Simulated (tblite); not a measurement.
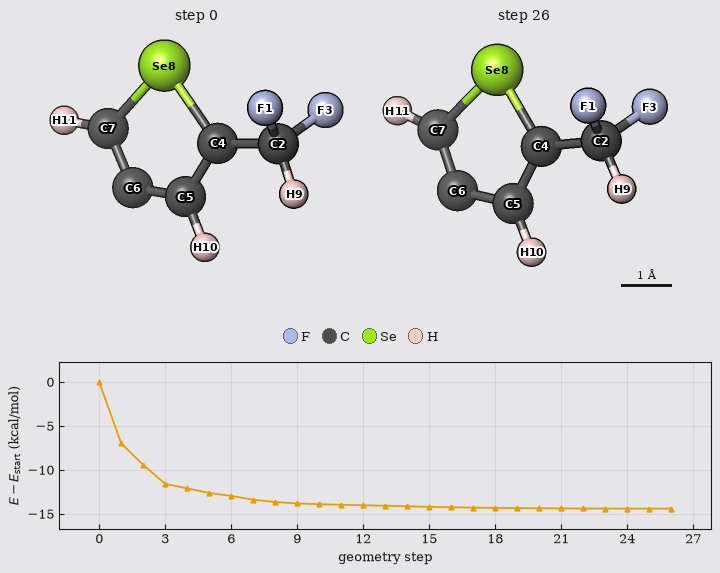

First and last geometry of a relaxation of C$_{5}$H$_{3}$F$_{2}$Se (multiplicity 2), with the history of the run. The picture is a ball-and-stick view, seen from a free direction.

All numbers below come from GFN2-xTB geometry optimisation, gas phase (tblite). 

> What do the curves and the structures tell?

It converged. The atom that moves furthest after the best rigid fit is H11 (0.26 Å). Largest moves by element: H 0.26 Å, Se 0.16 Å, C 0.14 Å, F 0.13 Å. Some distances before and after: C4–Se8 2.030 → 1.878 Å, C5–C6 1.326 → 1.399 Å, C5–H10 1.124 → 1.075 Å, C7–H11 1.103 → 1.071 Å. Among the angles between lasting bonds that change: Se8–C7–H11 129.7° → 119.7°, C5–C4–Se8 103.7° → 113.5°, C2–C4–Se8 129.4° → 120.0°. After 26 geometry steps the energy has fallen by 14.4 kcal/mol. Cost: 0.15 s on 1 thread of Arm Neoverse V1, on a shared host.
